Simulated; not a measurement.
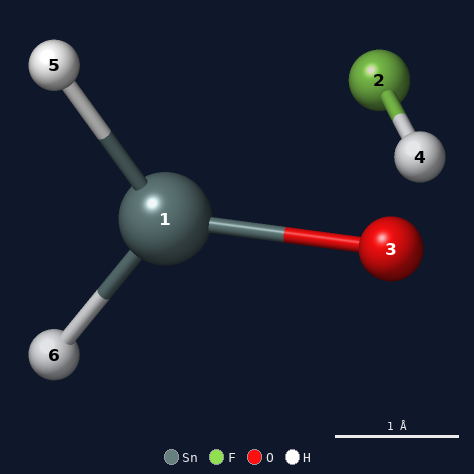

The picture comes from a calculation with the program.

The atoms are numbered. Geometry: start.

### Describe the coordination of atom 1.

Sn1 has 3 neighbours (O3 at 1.89, H5 at 1.71, H6 at 1.71 Å); the arrangement is trigonal planar.

Timing: the PBE0-D4/def2-SVP run behind this (6 atoms in its input) needed 62 s on 2 threads of Arm Neoverse N1. The host was shared with other jobs. The program was a development build.
